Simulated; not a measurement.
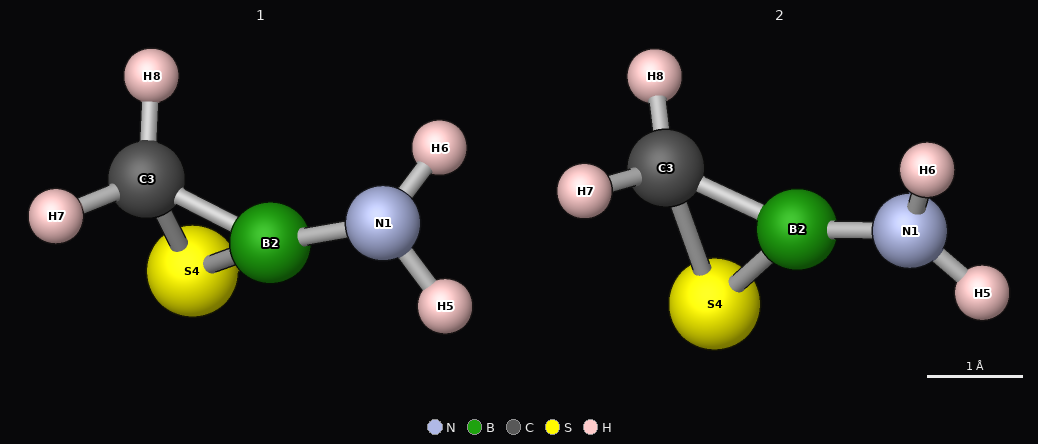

Two geometries of CH$_{4}$BNS (coarse preliminary run), drawn at one scale. One is the start of a relaxation, the other its converged end. A ball-and-stick model, seen at a tilt.

All numbers below come from an electronic-structure code, RKS PBE-D4/def2-SVP. Set-up: force threshold 0.03 eV/Å; at most 200 steps.

**Which of the two is the end point?**

Structure 2 is the relaxed one. The start comes from a force field. H6 moves most after the best rigid fit: 0.93 Å. By element the largest moves are H 0.93 Å, S 0.39 Å, N 0.36 Å, B 0.28 Å, C 0.14 Å. Some distances before and after: C3–S4 1.643 → 1.900 Å, B2–S4 1.951 → 1.786 Å, N1–H5 1.103 → 1.020 Å, N1–B2 1.471 → 1.391 Å. Bond angles that change, for instance: B2–N1–H5 106.6° → 123.0°, C3–B2–S4 54.5° → 69.2°, B2–C3–S4 75.3° → 61.5°. Among other motions, torsion angles change about B2–S4 by about 40°. Over 10 geometry steps the energy falls by 48.0 kcal/mol. The largest force component goes from 5.6 to 0.0063 eV/Å.

Cost: the run behind this (8 atoms in its input) took 18 s on 2 threads of Arm Neoverse V1. Launch command: `dft run in.yaml --threads 2 --pin off --events-out ev --progress --plain --max-ram 4352MiB`. The host was shared, so the time is rough. The program was a development build.
